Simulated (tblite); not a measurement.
## Relaxed scan of C4H9B

C4H9B, computed with GFN2-xTB relaxed scan under a harmonic restraint, gas phase (tblite 0.8.0).

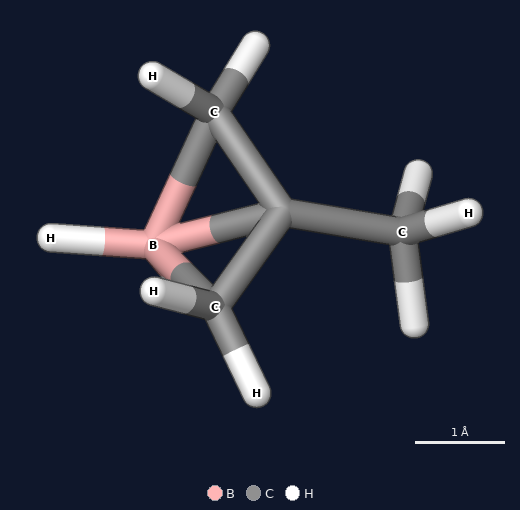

*The input geometry (stick view, seen at a tilt).*

Bond lengths as drawn: B–C 1.75 to 1.77 Å, B–H 1.17 to 1.18 Å, C–C 1.41 to 1.49 Å and C–H 1.08 to 1.09 Å.

The input
```
{"job": {"xc": "GFN2-xTB", "basis": "xTB", "coordinate": [["d", [0, 1], 1], ["d", [0, 3], -1]], "kind": "drive"}, "charge": 0, "multiplicity": 1}
B      1.159585     0.657726     0.162531
C      0.760352    -0.635132    -0.943573
C     -0.368385    -0.135167    -0.254368
C     -0.430426     1.276068    -0.220103
C     -1.093804    -0.967419     0.751618
H      1.400550     0.383501     1.282077
H      1.911979     1.346951    -0.412501
H      0.974141    -0.283447    -1.940951
H      1.018052    -1.674974    -0.795397
H     -0.333841     1.837812    -1.135899
H     -1.110057     1.732238     0.487253
H     -1.450567    -0.365192     1.584339
H     -1.958421    -1.416537     0.259367
H     -0.469966    -1.772536     1.133774
```

The first line tells a small driver script what to run in tblite; the rest is the geometry in Å.

Launch command:
```bash
OMP_NUM_THREADS=1 python <driver script> task.json out
```

The program's output
```
point  coordinate     E/eV
  0     -0.150     -390.26019
  1     -0.306     -390.23764
  2     -0.464     -390.21940
  3     -0.623     -390.20841
  4     -0.783     -390.20949
  5     -0.942     -390.22677
  6     -1.096     -390.23739
  7     -1.251     -390.24193
```

Results in brief

- outcome: converged
- hardware: 1 CPU thread, shared host
- wall time: 0.86 s
- peak memory: 0.19 GiB

Hardware: one thread of Arm Neoverse V1. The machine was shared with other jobs.
